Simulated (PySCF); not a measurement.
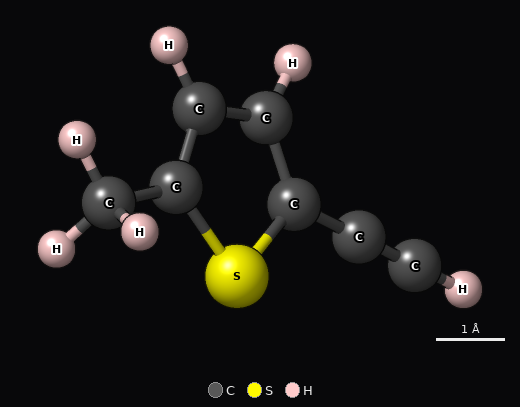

Fig. 1: The input geometry (ball-and-stick view, seen at a tilt). Bond lengths as drawn: C–C 1.20 to 1.49 Å, C–H 1.05 to 1.09 Å and C–S 1.74 to 1.75 Å.

**NMR shielding calculation of C₇H₆S**

The run: NMR shielding calculation of C₇H₆S, SMILES C#Cc1ccc(C)s1. Method and program: GIAO KT2/pcSseg-0 NMR shielding, non-relativistic, gas phase (PySCF 2.14.0).

The geometry comes from this level: GFN2-xTB. Figures and captions count atoms from 1; the log counts them from 0 in places.

## Input
```
{"job": {"kind": "nmr", "xc": "KT2", "basis": "pcSseg-0", "pop": false}, "charge": 0, "multiplicity": 1}
C      3.493375    -0.228053    -1.693813
C      2.444917    -0.154223    -1.109959
C      1.221164    -0.069414    -0.439608
C      1.006749     0.015810     0.907606
C     -0.360054     0.085810     1.241621
C     -1.187725     0.053905     0.161394
C     -2.673565     0.106651     0.139120
S     -0.287074    -0.064249    -1.317481
H      4.415254    -0.291684    -2.189290
H      1.806922     0.027830     1.626070
H     -0.717608     0.157015     2.253979
H     -3.021494     0.967644    -0.431640
H     -3.085221    -0.789874    -0.324567
H     -3.056320     0.182360     1.154403
```

The first line tells a small driver script what to run in PySCF; the rest is the geometry in Å.

Run as:
```bash
OMP_NUM_THREADS=1 python <driver script> task.json out
```

## What the program printed
```
coarse grid: 12952 points
cycle   1  E = -675.2739882706  dE =  1.146e+00  |g| = 3.901e-01  |ddm| = 4.608e+00
cycle   2  E = -675.2253856209  dE =  4.860e-02  |g| = 5.588e-01  |ddm| = 1.168e+00
cycle   3  E = -675.3078312192  dE = -8.245e-02  |g| = 1.699e-01  |ddm| = 9.588e-01
cycle   4  E = -675.3171453466  dE = -9.314e-03  |g| = 2.595e-02  |ddm| = 3.109e-01
cycle   5  E = -675.3172534327  dE = -1.081e-04  |g| = 1.606e-02  |ddm| = 4.607e-02
cycle   6  E = -675.3172960511  dE = -4.262e-05  |g| = 9.628e-03  |ddm| = 2.360e-02
cycle   7  E = -675.3173215134  dE = -2.546e-05  |g| = 1.225e-03  |ddm| = 1.142e-02
cycle   8  E = -675.3173218816  dE = -3.681e-07  |g| = 5.076e-04  |ddm| = 2.161e-03
final grid: 122440 points
cycle   9  E = -675.4171164621  dE = -1.511e-05  |g| = 1.656e-02  |ddm| = 4.992e-02
cycle  10  E = -675.4169448523  dE =  1.716e-04  |g| = 2.856e-02  |ddm| = 6.722e-02
cycle  11  E = -675.4171816651  dE = -2.368e-04  |g| = 6.270e-03  |ddm| = 5.384e-02
cycle  12  E = -675.4171933477  dE = -1.168e-05  |g| = 1.983e-03  |ddm| = 1.002e-02
cycle  13  E = -675.4171944044  dE = -1.057e-06  |g| = 5.365e-04  |ddm| = 2.609e-03
cycle  14  E = -675.4171944791  dE = -7.465e-08  |g| = 1.626e-04  |ddm| = 7.614e-04
cycle  15  E = -675.4171944856  dE = -6.548e-09  |g| = 4.004e-05  |ddm| = 2.350e-04
cycle  16  E = -675.4171944860  dE = -4.177e-10  |g| = 1.461e-05  |ddm| = 7.529e-05
```

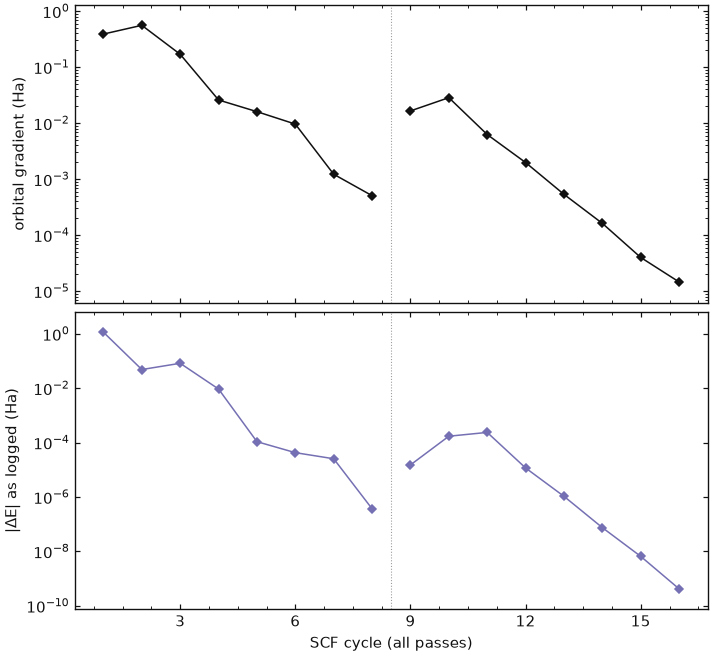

Fig. 2: Convergence of the self-consistent field: orbital gradient and size of the energy change against the SCF cycle. The dotted line marks the change from a coarse to the final integration grid. The first 8 cycles use a coarse grid, the final grid takes over at cycle 9, and the field converges after 16 cycles in all.

```
converged SCF energy = -675.4171944860

GIAO shielding tensors (ppm)
atom      isotropic    diamagn.    paramagn.     s11        s22        s33       span
  0 C      105.290     268.975    -163.685     47.390     75.205    193.276    145.886
  1 C      113.193     269.426    -156.233     21.066     27.432    291.081    270.015
  2 C       67.994     274.543    -206.549     -0.485     70.218    134.250    134.735
  3 C       62.118     256.117    -194.000    -12.715     53.918    145.150    157.865
  4 C       69.923     258.340    -188.416      5.739     64.069    139.962    134.223
  5 C       47.233     275.476    -228.243    -20.907     32.000    130.606    151.513
  6 C      172.903     241.687     -68.784    156.796    164.636    197.278     40.482
  7 S      297.862    1057.118    -759.256    187.352    290.055    416.180    228.828
  8 H       29.748      30.391      -0.643     26.139     26.735     36.369     10.231
  9 H       26.426      29.817      -3.392     23.794     25.847     29.636      5.843
 10 H       26.849      30.819      -3.970     24.067     26.908     29.571      5.504
 11 H       30.437      27.361       3.076     25.198     28.995     37.117     11.919
 12 H       30.435      27.354       3.081     25.204     28.979     37.121     11.917
 13 H       30.556      27.666       2.890     25.696     29.426     36.546     10.849
```

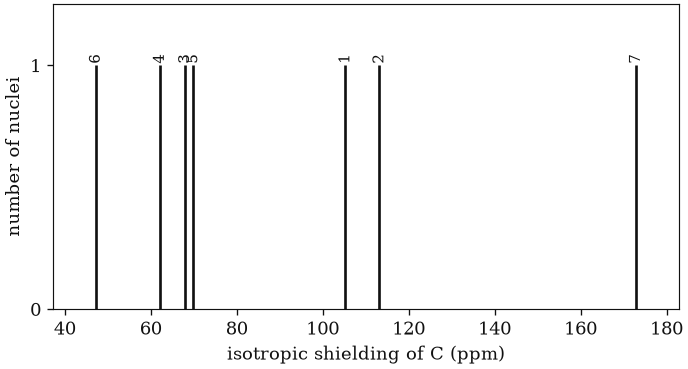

Fig. 3: Isotropic shieldings of the carbon nuclei in this fixed geometry, labelled by atom number; shielding grows to the right, so chemical shift grows to the left. The least shielded is C6 (47.2 ppm), the most shielded C7 (172.9 ppm).

## Results in brief

- outcome: converged
- total energy: −675.417194 hartree
- HOMO: −5.45 eV
- LUMO: −1.78 eV
- dipole moment: 1.37 D
- isotropic shielding, C: 47.2 to 172.9 ppm
- isotropic shielding, S: 297.9 ppm
- isotropic shielding, H: 26.4 to 30.6 ppm
- hardware: 1 CPU thread, shared host
- wall time: 8.4 s
- peak memory: 0.49 GiB

## Remarks

Settings chosen away from the usual ones: KT2/pcSseg-0.

Hardware: one thread of Intel Xeon 6975P-C. The machine was shared with other jobs.
